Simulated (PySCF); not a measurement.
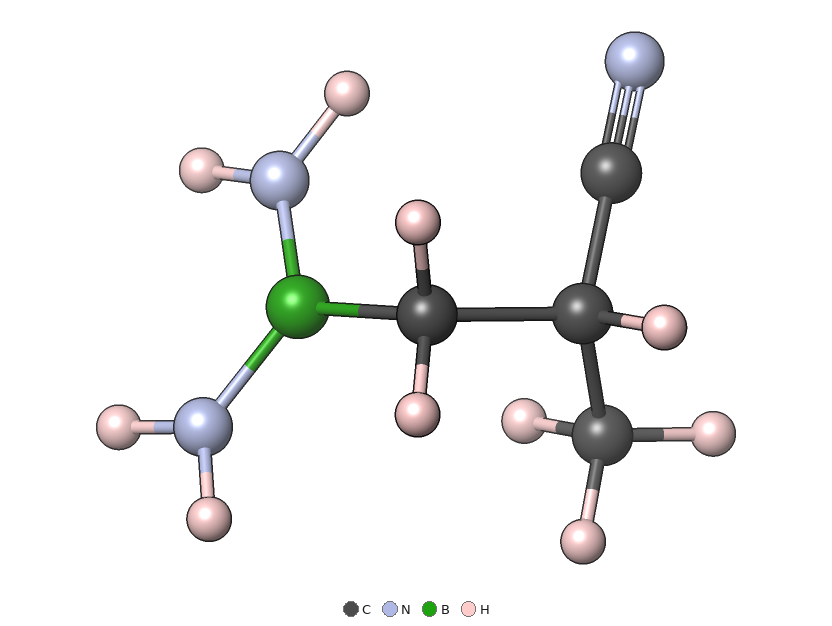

The geometry was computed by an optimisation with GFN2-xTB. No frequency run is at hand to confirm it as a minimum. Properties computed with PBE0/def2-SVPD, gas phase (PySCF 2.14.0). Excitations: vertical, linear response.

What is the dipole moment?

Answer. 4.13 D.

Estimate the mean static polarisability.

Answer. 80.1 bohr³.

Give the LUMO energy (Kohn–Sham orbital) at this level.

Answer. 0.14 eV.

What is the HOMO energy (Kohn–Sham orbital)?

Answer. −7.10 eV.

The geometry is semi-empirical. Around B such bond lengths and angles can be off by a tenth of an ångström or more and by several degrees, and values that hang on the shape move with them.

Time and hardware: the TDDFT PBE0/def2-SVPD run behind this (18 atoms in its input) took 1.7 min of wall time on one thread of Arm Neoverse N1, with a peak memory of 1 GiB. The host was shared, so the time is rough.
